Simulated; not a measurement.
# Run report: Os, geometry relaxation (part 1 of 2)

System: Os (2 atoms in the cell).
Method: DFT, PBE, PAW with the program's default frozen-core files, scalar-relativistic, no spin polarisation.

The structure was built on a prototype by a generator; it need not be a known phase. Its volume is 0.80 times that of the source entry. It belongs to a series of runs on one base structure; here: beta_tin relaxed under pressure, PAW files. Figures and captions count atoms from 1; the log counts them from 0 in places.

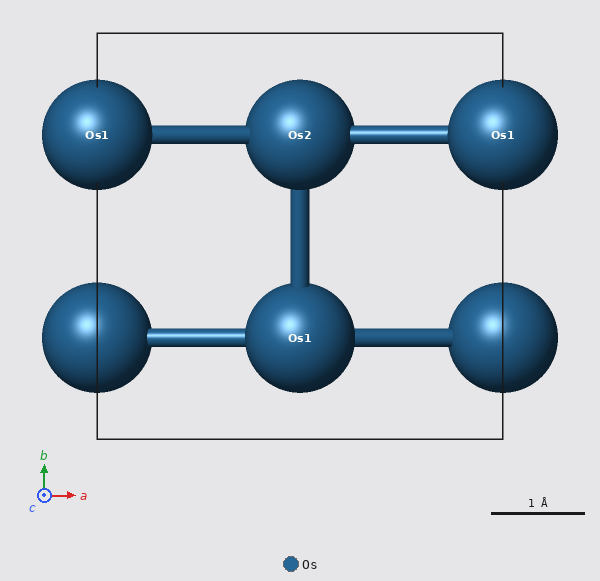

Figure 1. The structure as given in the input (ball-and-stick view of the cell 2 times as large as that of the calculation, set on its symmetry axes, along the c axis; atoms are numbered from 1 in the order of the input). An atom can appear more than once, as a periodic image.

### Input file
```yaml
crystal:
  lattice:
    - [-2.1860944906, 2.1860944906, 1.2023519698]
    - [2.1860944906, -2.1860944906, 1.2023519698]
    - [2.1860944906, 2.1860944906, -1.2023519698]
  atoms:
    - { symbol: Os, position: [-0.375, -0.125, -0.25] }
    - { symbol: Os, position: [0.375, 0.125, 0.25] }
kpoints:
  mp_grid: { grid: [18, 18, 18] }
scf:
  occupations: { method: fermi_dirac, width: 0.1 }
hamiltonian:
  xc: pbe
  pseudopotentials: { kind: paw }
output:
  forces: true
  stress: true
  eigenvalues: true
  write_density: true
  write_potential: true
  elf: true
  volumetric_format: npy
relax:
  f_tol: 0.005
  max_steps: 40
  cell: { p_target: 160.0, stress_tol: 0.08 }
```

Machine: 1 thread of Arm Neoverse V2, 112 GiB of memory available, shared host.

Command:
```bash
dft run input.yaml --threads 1 --pin off --max-ram 3584MiB --backend cpu --events-out ev --progress --plain --runs-dir out
```

### What the program printed
```
Engine: dft, aarch64-unknown-linux-gnu
Pseudopotentials: kind: paw
Pseudopotential: Os, paw, valence charge 16, recommended cutoff 420 eV (normal), Os.paw
Functional definition: PBE
  parameter kappa = 0.804
  parameter beta = 0.06672455060314922
  exchange = pbe_x(kappa = kappa, mu = beta*pi^2/3)
  correlation = pbe_c(beta = beta)
Crystal: 2 atoms, lattice volume = 22.984 Å³
Basis set: ecut = 420 eV, 453 PW (Γ), exchange–correlation on 48×48×48 points (8 copies of the dense FFT grid, shifted against one another)
Bands: 20, of which v1, the nominal top of the filled ones, is band 16 counted from 1 (15 counted from 0)
Symmetry: 16 space group operations
Space group: I41/amd (ITA 141), of the structure as read, at distance tolerance 2.8e-5 Å
k-points: 480 of 5832
Non-local potential: Os, projectors of the file, l = 0: 3, l = 1: 2, l = 2: 2, l = 3: 1
PAW form: soft (Blöchl's): semilocal exchange-correlation on the pseudo side does not see the compensation charge
PAW one-centre angular grid: Os, 590 points (default); XC on 64 Gauss nodes
Initial density: superposition of atomic densities (neutral atoms: chi_scale 0, normalization atom), corrected by the library's trained network
Initial wavefunctions: pseudopotential atomic-orbital guess
Functional: x = pbe(κ = 0.804, μ = 0.2195149727645171), c = pbe(β = 0.06672455060314922)
SCF iter   1: F=—  HF=-22762.121566 eV  |F-HF|=—  |Δ(HF+E_count)|=         —  Δρ=1.53e-2  dr2=3.60e-2  ethr=1.77e-3  ⟨swp⟩=5.2  Hψ=96255  notcnv=0  defer=115
automatic band count: the SCF goes on with 24 bands, as 20 were too few: the levels above may hold too much charge
preconditioner: auto → none  [metal: Δε(μ)=0.001 eV  Ē_g=14.398 eV  σ=0.100 eV  W_gap=0.00  n_scr=8 (ndim 8)  ℏωp=31.0 eV  f_vac=0.000  D(μ)=2.05/eV (n_scr^D=16)  sad-step TF]
SCF iter   2: F=—  HF=-22762.111585 eV  |F-HF|=—  |Δ(HF+E_count)|=   9.98e-3  Δρ=8.89e-3  dr2=1.24e-2  ethr=1.13e-4  ⟨swp⟩=1.0  Hψ=15360  notcnv=0  defer=250
SCF iter   3: F=—  HF=-22762.106882 eV  |F-HF|=—  |Δ(HF+E_count)|=   4.70e-3  Δρ=5.04e-4  dr2=2.28e-5  ethr=3.87e-5  ⟨swp⟩=2.2  Hψ=15002  notcnv=0  defer=250
SCF iter   4: F=—  HF=-22762.106886 eV  |F-HF|=—  |Δ(HF+E_count)|=   3.93e-6  Δρ=1.35e-4  dr2=2.70e-6  ethr=7.11e-8  ⟨swp⟩=2.1  Hψ=17939  notcnv=0  defer=250
iter 5 did not close the SCF: its close was put off for the readings that it lacked (scf_convergence_deferred on its scf_iter line)
SCF iter   5: F=-22762.106885 eV  HF=-22762.106885 eV  |F-HF|=1.27e-9  |Δ(HF+E_count)|=   8.03e-7  Δρ=1.93e-5  dr2=2.27e-8  ethr=8.45e-9  ⟨swp⟩=2.2  Hψ=16849  notcnv=0  defer=250
SCF iter   6: F=-22762.106885 eV  HF=-22762.106885 eV  |F-HF|=2.55e-11  |Δ(HF+E_count)|=   3.75e-9  Δρ=1.67e-6  dr2=1.39e-10  ethr=7.09e-11  ⟨swp⟩=8.8  Hψ=66801  notcnv=0
SCF 1 converged in 6 iterations: F = -22762.106885 eV  dr2 = 1.39e-10
  greatest PAW one-centre occupation: 1.000 electrons in one spin orbital (limit 2), on the Os atom at site 1 (counted from 0), in its partial waves of l = 1
relax step   1: F+E_penalty+E_count = -22762.10688543 eV  Δ(F+E_penalty+E_count) = +0.000e0 eV  max|allowed force component| = 3.469e-17 eV/Å  Δτ_max = 0.0000 Å  P = +218.022 GPa  Ω = 22.984 Å³  (6 SCF iters, dr2 threshold 1.00e-7 eV, accepted)
Crystal: 2 atoms, lattice volume = 26.009 Å³
Basis set: ecut = 420 eV, 509 PW (Γ), exchange–correlation on 48×48×48 points (8 copies of the dense FFT grid, shifted against one another)
Bands: 24, of which v1, the nominal top of the filled ones, is band 16 counted from 1 (15 counted from 0)
Initial density: handed on by an earlier stage of this run
Initial wavefunctions: those handed on with the density
iter 1 solved again at ethr=6.35e-5 eV; its pass at ethr=3.10e-3 eV (dr2=2.03e-2 eV) is discarded
SCF iter   1: F=—  HF=-22765.074159 eV  |F-HF|=—  |Δ(HF+E_count)|=         —  Δρ=9.59e-3  dr2=2.04e-2  ethr=6.35e-5  ⟨swp⟩=1.2  Hψ=61854  notcnv=0
preconditioner: auto → none  [metal: Δε(μ)=0.001 eV  Ē_g=12.881 eV  σ=0.100 eV  W_gap=0.00  n_scr=8 (ndim 8)  ℏωp=29.1 eV  f_vac=0.000  D(μ)=2.36/eV (n_scr^D=36)]
SCF iter   2: F=—  HF=-22765.070348 eV  |F-HF|=—  |Δ(HF+E_count)|=   3.81e-3  Δρ=2.95e-3  dr2=1.23e-3  ethr=6.35e-5  ⟨swp⟩=2.1  Hψ=15405  notcnv=0
SCF iter   3: F=—  HF=-22765.071155 eV  |F-HF|=—  |Δ(HF+E_count)|=   8.07e-4  Δρ=6.95e-4  dr2=3.96e-5  ethr=3.85e-6  ⟨swp⟩=2.4  Hψ=15637  notcnv=0
SCF iter   4: F=—  HF=-22765.071244 eV  |F-HF|=—  |Δ(HF+E_count)|=   8.89e-5  Δρ=3.93e-5  dr2=1.33e-7  ethr=1.24e-7  ⟨swp⟩=2.0  Hψ=13274  notcnv=0
iter 5 did not close the SCF: its close was put off for the readings that it lacked (scf_convergence_deferred on its scf_iter line)
SCF iter   5: F=-22765.071244 eV  HF=-22765.071244 eV  |F-HF|=9.48e-9  |Δ(HF+E_count)|=   4.27e-8  Δρ=7.45e-6  dr2=1.26e-8  ethr=4.16e-10  ⟨swp⟩=2.4  Hψ=18662  notcnv=0
SCF iter   6: F=-22765.071244 eV  HF=-22765.071244 eV  |F-HF|=6.18e-11  |Δ(HF+E_count)|=   4.92e-9  Δρ=1.62e-6  dr2=2.58e-10  ethr=3.95e-11  ⟨swp⟩=4.8  Hψ=56219  notcnv=0
SCF 2 converged in 6 iterations: F = -22765.071244 eV  dr2 = 2.58e-10
  greatest PAW one-centre occupation: 1.000 electrons in one spin orbital (limit 2), on the Os atom at site 1 (counted from 0), in its partial waves of l = 0
relax step   2: F+E_penalty+E_count = -22765.07124404 eV  Δ(F+E_penalty+E_count) = -2.964e0 eV  max|allowed force component| = 0.000e0 eV/Å  Δτ_max = 0.0000 Å  P = +104.416 GPa  Ω = 26.009 Å³  energy of the carried Pulay correction = -2.436e-3 eV  (6 SCF iters, dr2 threshold 2.00e-7 eV, rejected (line search))
Crystal: 2 atoms, lattice volume = 24.287 Å³
Basis set: ecut = 420 eV, 477 PW (Γ), exchange–correlation on 48×48×48 points (8 copies of the dense FFT grid, shifted against one another)
iter 1 solved again at ethr=1.19e-5 eV; its pass at ethr=3.10e-3 eV (dr2=3.81e-3 eV) is discarded
SCF iter   1: F=—  HF=-22763.659971 eV  |F-HF|=—  |Δ(HF+E_count)|=         —  Δρ=4.40e-3  dr2=3.82e-3  ethr=1.19e-5  ⟨swp⟩=1.5  Hψ=68264  notcnv=0
preconditioner: auto → none  [metal: Δε(μ)=0.005 eV  Ē_g=13.712 eV  σ=0.100 eV  W_gap=0.01  n_scr=8 (ndim 8)  ℏωp=30.1 eV  f_vac=0.000  D(μ)=2.18/eV (n_scr^D=20)]
SCF iter   2: F=—  HF=-22763.659498 eV  |F-HF|=—  |Δ(HF+E_count)|=   4.73e-4  Δρ=1.32e-3  dr2=2.24e-4  ethr=1.19e-5  ⟨swp⟩=2.2  Hψ=15720  notcnv=0
SCF iter   3: F=—  HF=-22763.659740 eV  |F-HF|=—  |Δ(HF+E_count)|=   2.42e-4  Δρ=3.10e-4  dr2=6.95e-6  ethr=7.00e-7  ⟨swp⟩=2.4  Hψ=15788  notcnv=0
SCF iter   4: F=—  HF=-22763.659766 eV  |F-HF|=—  |Δ(HF+E_count)|=   2.60e-5  Δρ=1.67e-5  dr2=2.50e-8  ethr=2.17e-8  ⟨swp⟩=2.0  Hψ=12921  notcnv=0
SCF iter   5: F=—  HF=-22763.659764 eV  |F-HF|=—  |Δ(HF+E_count)|=   2.19e-6  Δρ=2.73e-6  dr2=1.43e-9  ethr=7.81e-11  ⟨swp⟩=2.2  Hψ=17385  notcnv=0
SCF iter   6: F=-22763.659764 eV  HF=-22763.659764 eV  |F-HF|=2.91e-11  |Δ(HF+E_count)|=  5.06e-10  Δρ=6.48e-7  dr2=4.29e-11  ethr=1.00e-12  ⟨swp⟩=3.9  Hψ=52303  notcnv=0
SCF 3 converged in 6 iterations: F = -22763.659764 eV  dr2 = 4.29e-11
relax step   3: F+E_penalty+E_count = -22763.65976396 eV  Δ(F+E_penalty+E_count) = -1.553e0 eV  max|allowed force component| = 6.245e-17 eV/Å  Δτ_max = 0.0000 Å  P = +160.907 GPa  Ω = 24.287 Å³  energy of the carried Pulay correction = -1.082e-3 eV  (6 SCF iters, accepted)
Crystal: 2 atoms, lattice volume = 24.323 Å³
iter 1 solved again at ethr=2.42e-7 eV; its pass at ethr=3.10e-3 eV (dr2=7.76e-5 eV) is discarded
SCF iter   1: F=—  HF=-22763.699008 eV  |F-HF|=—  |Δ(HF+E_count)|=         —  Δρ=1.04e-3  dr2=9.64e-5  ethr=2.42e-7  ⟨swp⟩=2.8  Hψ=59010  notcnv=0
preconditioner: auto → none  [metal: Δε(μ)=0.005 eV  Ē_g=13.694 eV  σ=0.100 eV  W_gap=0.01  n_scr=8 (ndim 8)  ℏωp=30.1 eV  f_vac=0.000  D(μ)=2.17/eV (n_scr^D=20)]
SCF iter   2: F=—  HF=-22763.698979 eV  |F-HF|=—  |Δ(HF+E_count)|=   2.89e-5  Δρ=4.88e-4  dr2=1.47e-5  ethr=2.42e-7  ⟨swp⟩=2.0  Hψ=15687  notcnv=0
SCF iter   3: F=—  HF=-22763.698977 eV  |F-HF|=—  |Δ(HF+E_count)|=   2.50e-6  Δρ=5.76e-5  dr2=2.34e-7  ethr=4.60e-8  ⟨swp⟩=1.0  Hψ=11520  notcnv=0
iter 4 did not close the SCF: its close was put off for the readings that it lacked (scf_convergence_deferred on its scf_iter line)
SCF iter   4: F=-22763.698977 eV  HF=-22763.698977 eV  |F-HF|=2.55e-10  |Δ(HF+E_count)|=   1.37e-8  Δρ=6.27e-6  dr2=2.61e-9  ethr=7.31e-10  ⟨swp⟩=2.4  Hψ=16430  notcnv=0
iter 5 did not close the SCF: its close was put off for the readings that it lacked (scf_convergence_deferred on its scf_iter line)
SCF iter   5: F=-22763.698977 eV  HF=-22763.698977 eV  |F-HF|=1.49e-10  |Δ(HF+E_count)|=  5.75e-10  Δρ=1.30e-6  dr2=2.08e-10  ethr=8.16e-12  ⟨swp⟩=2.4  Hψ=17524  notcnv=0
SCF iter   6: F=-22763.698977 eV  HF=-22763.698977 eV  |F-HF|=3.64e-12  |Δ(HF+E_count)|=  7.64e-11  Δρ=1.15e-7  dr2=1.54e-12  ethr=1.00e-12  ⟨swp⟩=4.0  Hψ=49649  notcnv=0
SCF 4 converged in 6 iterations: F = -22763.698977 eV  dr2 = 1.54e-12
relax step   4: F+E_penalty+E_count = -22763.69897688 eV  Δ(F+E_penalty+E_count) = -3.921e-2 eV  max|allowed force component| = 2.776e-17 eV/Å  Δτ_max = 0.0000 Å  P = +159.367 GPa  Ω = 24.323 Å³  energy of the carried Pulay correction = -1.107e-3 eV  (6 SCF iters, dr2 threshold 2.00e-7 eV, accepted)
Crystal: 2 atoms, lattice volume = 24.298 Å³
iter 1 solved again at ethr=8.15e-7 eV; its pass at ethr=3.10e-3 eV (dr2=2.61e-4 eV) is discarded
SCF iter   1: F=—  HF=-22763.676344 eV  |F-HF|=—  |Δ(HF+E_count)|=         —  Δρ=1.85e-3  dr2=2.67e-4  ethr=8.15e-7  ⟨swp⟩=2.2  Hψ=61635  notcnv=0
preconditioner: auto → none  [metal: Δε(μ)=0.001 eV  Ē_g=13.712 eV  σ=0.100 eV  W_gap=0.00  n_scr=8 (ndim 8)  ℏωp=30.1 eV  f_vac=0.000  D(μ)=2.14/eV (n_scr^D=20)]
SCF iter   2: F=—  HF=-22763.676286 eV  |F-HF|=—  |Δ(HF+E_count)|=   5.85e-5  Δρ=8.84e-4  dr2=4.69e-5  ethr=8.15e-7  ⟨swp⟩=1.0  Hψ=11520  notcnv=0
SCF iter   3: F=—  HF=-22763.676269 eV  |F-HF|=—  |Δ(HF+E_count)|=   1.71e-5  Δρ=7.54e-5  dr2=4.91e-7  ethr=1.46e-7  ⟨swp⟩=1.0  Hψ=11520  notcnv=0
iter 4 did not close the SCF: its close was put off for the readings that it lacked (scf_convergence_deferred on its scf_iter line)
SCF iter   4: F=-22763.676269 eV  HF=-22763.676269 eV  |F-HF|=4.37e-11  |Δ(HF+E_count)|=   1.90e-8  Δρ=1.14e-5  dr2=8.74e-9  ethr=1.53e-9  ⟨swp⟩=2.3  Hψ=16687  notcnv=0
iter 5 did not close the SCF: its close was put off for the readings that it lacked (scf_convergence_deferred on its scf_iter line)
SCF iter   5: F=-22763.676269 eV  HF=-22763.676269 eV  |F-HF|=4.04e-10  |Δ(HF+E_count)|=   1.24e-9  Δρ=1.70e-6  dr2=5.24e-10  ethr=2.73e-11  ⟨swp⟩=2.5  Hψ=18368  notcnv=0
SCF iter   6: F=-22763.676269 eV  HF=-22763.676269 eV  |F-HF|=4.00e-11  |Δ(HF+E_count)|=  1.96e-10  Δρ=3.54e-7  dr2=2.35e-11  ethr=1.64e-12  ⟨swp⟩=4.0  Hψ=51111  notcnv=0
SCF 5 converged in 6 iterations: F = -22763.676269 eV  dr2 = 2.35e-11
relax step   5: F+E_penalty+E_count = -22763.67626884 eV  Δ(F+E_penalty+E_count) = +2.271e-2 eV  max|allowed force component| = 2.776e-17 eV/Å  Δτ_max = 0.0000 Å  P = +160.094 GPa  Ω = 24.298 Å³  energy of the carried Pulay correction = -1.078e-3 eV  (6 SCF iters, dr2 threshold 2.00e-7 eV, accepted)
Crystal: 2 atoms, lattice volume = 24.300 Å³
iter 1 solved again at ethr=3.82e-10 eV; its pass at ethr=3.10e-3 eV (dr2=1.22e-7 eV) is discarded
SCF iter   1: F=—  HF=-22763.678777 eV  |F-HF|=—  |Δ(HF+E_count)|=         —  Δρ=4.09e-5  dr2=1.56e-7  ethr=3.82e-10  ⟨swp⟩=2.9  Hψ=56089  notcnv=0
preconditioner: auto → none  [metal: Δε(μ)=0.001 eV  Ē_g=13.714 eV  σ=0.100 eV  W_gap=0.00  n_scr=8 (ndim 8)  ℏωp=30.1 eV  f_vac=0.000  D(μ)=2.14/eV (n_scr^D=20)]
iter 2 did not close the SCF: its close was put off for the readings that it lacked (scf_convergence_deferred on its scf_iter line)
SCF iter   2: F=-22763.678771 eV  HF=-22763.678771 eV  |F-HF|=4.58e-9  |Δ(HF+E_count)|=   5.92e-6  Δρ=1.89e-5  dr2=2.26e-8  ethr=3.82e-10  ⟨swp⟩=2.3  Hψ=16883  notcnv=0
iter 3 did not close the SCF: its close was put off for the readings that it lacked (scf_convergence_deferred on its scf_iter line)
SCF iter   3: F=-22763.678771 eV  HF=-22763.678771 eV  |F-HF|=2.55e-11  |Δ(HF+E_count)|=   3.46e-9  Δρ=2.40e-6  dr2=3.80e-10  ethr=7.07e-11  ⟨swp⟩=1.0  Hψ=11520  notcnv=0
iter 4 did not close the SCF: its close was put off for the readings that it lacked (scf_convergence_deferred on its scf_iter line)
SCF iter   4: F=-22763.678771 eV  HF=-22763.678771 eV  |F-HF|=1.46e-11  |Δ(HF+E_count)|=  1.09e-11  Δρ=2.45e-7  dr2=4.33e-12  ethr=1.19e-12  ⟨swp⟩=2.4  Hψ=16348  notcnv=0
iter 5 did not close the SCF: its close was put off for the readings that it lacked (scf_convergence_deferred on its scf_iter line)
SCF iter   5: F=-22763.678771 eV  HF=-22763.678771 eV  |F-HF|=0.00e0  |Δ(HF+E_count)|=  7.28e-12  Δρ=5.52e-8  dr2=3.22e-13  ethr=1.00e-12  ⟨swp⟩=1.0  Hψ=11520  notcnv=0
SCF iter   6: F=-22763.678771 eV  HF=-22763.678771 eV  |F-HF|=1.09e-11  |Δ(HF+E_count)|=  7.28e-12  Δρ=3.33e-9  dr2=1.28e-15  ethr=1.00e-12  ⟨swp⟩=3.0  Hψ=36644  notcnv=0
SCF 6 converged in 6 iterations: F = -22763.678771 eV  dr2 = 1.28e-15
relax step   6: F+E_penalty+E_count = -22763.67877105 eV  Δ(F+E_penalty+E_count) = -2.502e-3 eV  max|allowed force component| = 2.776e-17 eV/Å  Δτ_max = 0.0000 Å  P = +159.995 GPa  Ω = 24.300 Å³  energy of the carried Pulay correction = -1.080e-3 eV  (6 SCF iters, accepted)
Initial wavefunctions: pseudopotential atomic-orbital guess (no wavefunctions were taken with the density)
iter 1 solved again at ethr=1.26e-8 eV; its pass at ethr=3.10e-3 eV (dr2=4.03e-6 eV) is discarded
SCF iter   1: F=—  HF=-22763.679544 eV  |F-HF|=—  |Δ(HF+E_count)|=         —  Δρ=6.00e-4  dr2=2.86e-6  ethr=1.26e-8  ⟨swp⟩=2.9  Hψ=80247  notcnv=0
SCF iter   2: F=—  HF=-22763.679625 eV  |F-HF|=—  |Δ(HF+E_count)|=   8.08e-5  Δρ=2.98e-4  dr2=6.60e-7  ethr=8.94e-9  ⟨swp⟩=1.0  Hψ=11520  notcnv=0
SCF iter   3: F=—  HF=-22763.679654 eV  |F-HF|=—  |Δ(HF+E_count)|=   2.85e-5  Δρ=1.03e-5  dr2=4.57e-9  ethr=2.06e-9  ⟨swp⟩=1.0  Hψ=11520  notcnv=0
SCF iter   4: F=—  HF=-22763.679654 eV  |F-HF|=—  |Δ(HF+E_count)|=   2.74e-8  Δρ=1.99e-6  dr2=1.15e-10  ethr=1.43e-11  ⟨swp⟩=2.2  Hψ=18195  notcnv=0
iter 5 did not close the SCF: its close was put off for the readings that it lacked (scf_convergence_deferred on its scf_iter line)
SCF iter   5: F=-22763.679654 eV  HF=-22763.679654 eV  |F-HF|=2.91e-11  |Δ(HF+E_count)|=  8.19e-10  Δρ=2.60e-7  dr2=1.93e-12  ethr=1.00e-12  ⟨swp⟩=1.1  Hψ=11580  notcnv=0
SCF iter   6: F=-22763.679654 eV  HF=-22763.679654 eV  |F-HF|=1.46e-11  |Δ(HF+E_count)|=  1.46e-11  Δρ=1.59e-8  dr2=1.65e-14  ethr=1.00e-12  ⟨swp⟩=3.2  Hψ=39475  notcnv=0
SCF 7 converged in 6 iterations: F = -22763.679654 eV  dr2 = 1.65e-14
relax step   7: F+E_penalty+E_count = -22763.67965373 eV  Δ(F+E_penalty+E_count) = -8.827e-4 eV  max|allowed force component| = 6.245e-17 eV/Å  Δτ_max = 0.0000 Å  P = +159.958 GPa  Ω = 24.300 Å³  stress off target by 4.34e-2 GPa  SCF on the basis re-selected at this cell (its energy is not comparable with the rows above)  (6 SCF iters)
```

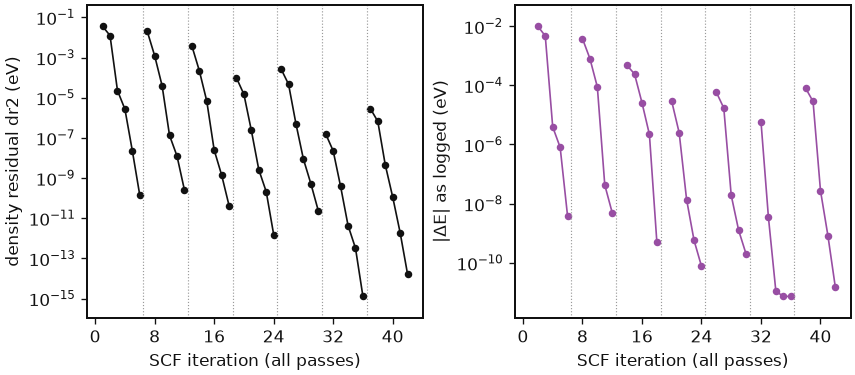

Figure 2. Convergence of the self-consistent field: density residual dr2 and size of the energy change against the SCF iteration. The dotted lines part the SCF passes of the relaxation: geometry steps, rejected trials and re-solves on a re-selected basis. The 7 passes take 6 iterations each, 42 in all.

Timing: the run behind this (2 atoms in its input) took 1.8 min on one thread of Arm Neoverse V2. The machine was shared, so the time is rough. The program was a development build.
